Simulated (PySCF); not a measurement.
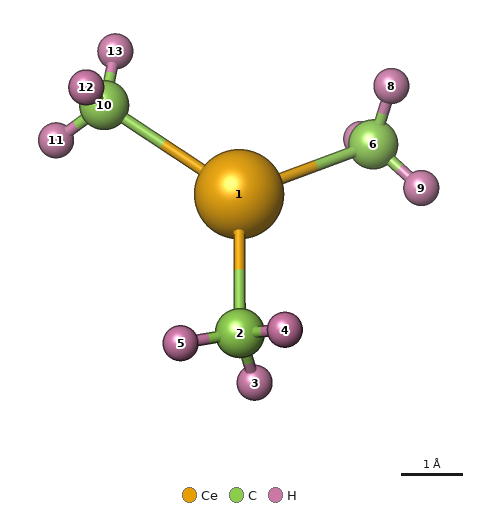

This is the input geometry for a relaxation of C3H9Ce (charge −1). Style: ball-and-stick. Shown at a tilt.

All numbers below come from RKS PBE0, Ce lcecp-0-SVP with ECP48, C def2-SVP, H def2-SVP; non-relativistic Hamiltonian with scalar-relativistic core potentials; density fitting (PySCF).

Input
```
mol = gto.M(atom='''
Ce     0.00000    -0.00000     0.00000
C      2.68616    -0.00000     0.00000
H      3.04942     0.51382    -0.89000
H      3.04942     0.51382     0.89000
H      3.04940    -1.02769     0.00000
C     -1.34308     2.32628     0.00000
H     -1.96969     2.38397    -0.89000
H     -1.96969     2.38397     0.89000
H     -0.63469     3.15470     0.00000
C     -1.34308    -2.32628     0.00000
H     -1.07973    -2.89779    -0.89000
H     -1.07973    -2.89779     0.89000
H     -2.41470    -2.12701     0.00000''',
    basis={'Ce': 'lcecp-0-SVP', 'C': 'def2-SVP', 'H': 'def2-SVP'},
    ecp={'Ce': 'lcecp-0-SVP'},
    charge=-1, spin=0)
mf = dft.RKS(mol, xc='PBE0')
mf.grids.atom_grid = (50, 194)  # f atoms: at least (60, 302), unpruned
mf = mf.density_fit()  # Ce AutoAux, C def2-universal-JKFIT, H def2-universal-JKFIT
mf.conv_tol = 1e-08; mf.max_cycle = 55
mf.kernel(dm0)
# quasi-Newton relaxation in Cartesian coordinates to a largest gradient under 0.00045 Eh/bohr, steps kept in the point group
```

Launched with:
```bash
OMP_NUM_THREADS=2 python run.py
```

Predict the outcome.

Over 8 geometry steps the energy falls by 0.273 eV. Largest force component: 0.79 eV/Å at the start, 0.0037 eV/Å at the end. The largest moves after the best rigid fit, 0.20 Å, are those of H5, H9 and H13. Largest moves by element: H 0.20 Å, C 0.10 Å. Ce stays in place. Near-neighbour distances that change, for instance: Ce1–C10 2.686 → 2.788 Å, C10–H11 1.090 → 1.115 Å. Among the angles between lasting bonds that change: H11–C10–H12 109.5° → 104.0°, Ce1–C10–H13 109.5° → 114.8°, H11–C10–H13 109.5° → 104.6°.

The structure at the end:

```xyz
13

Ce    0.0000    0.0000    0.0000
C     2.7884   -0.0065    0.0000
H     3.2409    0.5099   -0.8781
H     3.2409    0.5099    0.8781
H     3.2537   -1.0185    0.0000
C    -1.3886    2.4181    0.0000
H    -2.0620    2.5517   -0.8781
H    -2.0620    2.5517    0.8781
H    -0.7448    3.3270    0.0000
C    -1.3998   -2.4116    0.0000
H    -1.1789   -3.0616   -0.8781
H    -1.1789   -3.0616    0.8781
H    -2.5089   -2.3086    0.0000
```

After the run, drawn alike:

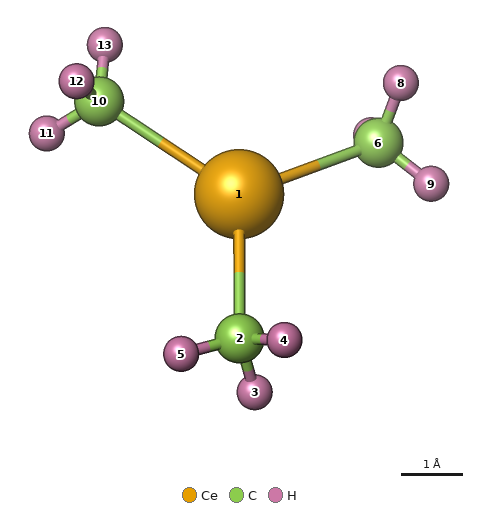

Limits of the set-up: the basis has no diffuse functions, which an anion needs.

Run time: the PySCF run behind this (13 atoms in its input) took 50 s on 2 threads of Intel Xeon Platinum 8488C (Sapphire Rapids). The host was shared, so the time is rough.
